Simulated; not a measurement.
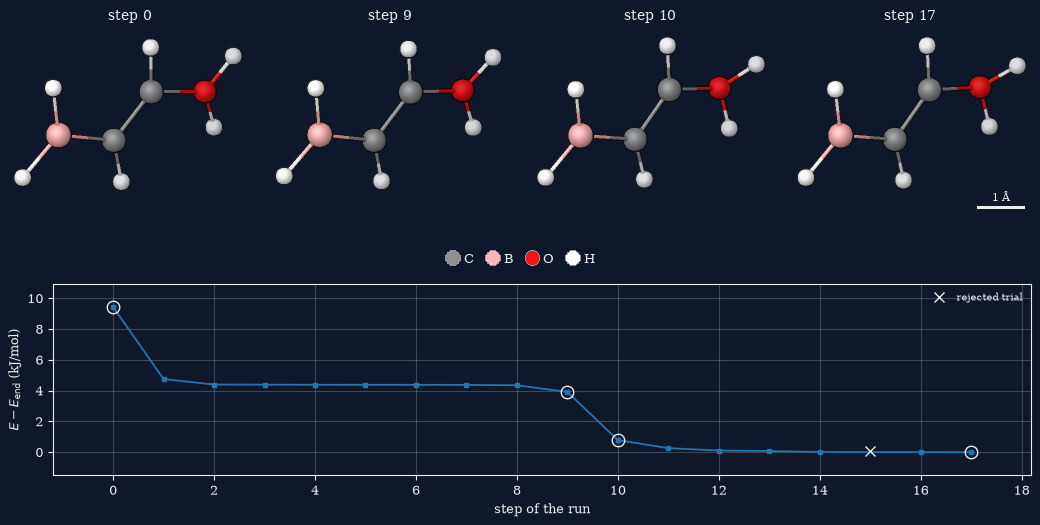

Frames of a relaxation of C₂H₆BO (charge +1), marked on the history of the run. Style: ball-and-stick. Shown at a tilt.



Method: RKS PBE0-D4/def2-TZVP. Set-up: force threshold 0.005 eV/Å; at most 200 steps.

Describe the path.

Answer. The atom that moves furthest after the best rigid fit is an H atom (0.32 Å). By element the largest moves are H 0.32 Å, O 0.19 Å, C 0.07 Å, B 0.04 Å. Near-neighbour distances that change, for instance: B–H 1.211 → 1.190 Å, C–C 1.330 → 1.310 Å, C–H 1.100 → 1.081 Å, H–O 0.986 → 0.975 Å. Among the angles between lasting bonds that change: C–O–H 121.2° → 114.3°, C–O–H 122.2° → 115.6°, H–O–H 116.6° → 111.7°. Over 16 accepted moves (17 points after the start) the energy falls by 9.44 kJ/mol. The largest force component goes from 0.84 to 0.0049 eV/Å. The line search rejected the trial step at point 15 of the run, counted from 0. Cost: 57 s on 2 threads of Arm Neoverse V2, with other jobs on the host. From step 0 to 9: an H atom moves most (0.07 Å), energy −5.52 kJ/mol. From step 9 to 10: an H atom moves most (0.20 Å), energy −3.13 kJ/mol. From step 10 to 17: H atoms move most (0.07 Å), energy −0.79 kJ/mol.
